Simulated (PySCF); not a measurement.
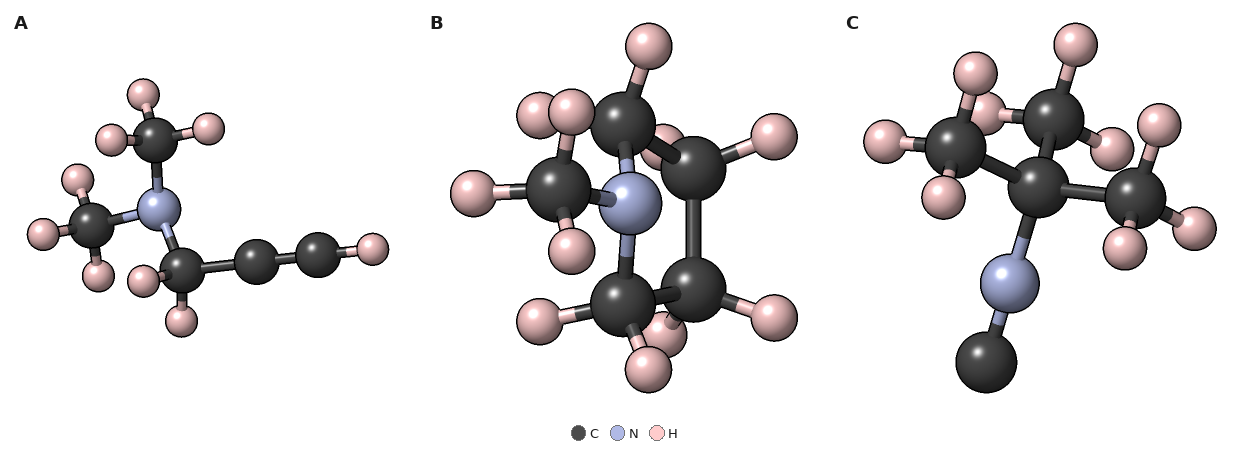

The picture comes from a calculation with PySCF.

Match each picture to its SMILES.
(1) C#CCN(C)C
(2) [C-]#[N+]C(C)(C)C
(3) CN1CCCC1

Answer. A is (1), B is (3), C is (2).

Run times: 3 timed runs behind this (inputs of 15 to 17 atoms) took 23 to 41 s of wall time each, on one thread (processor not recorded).
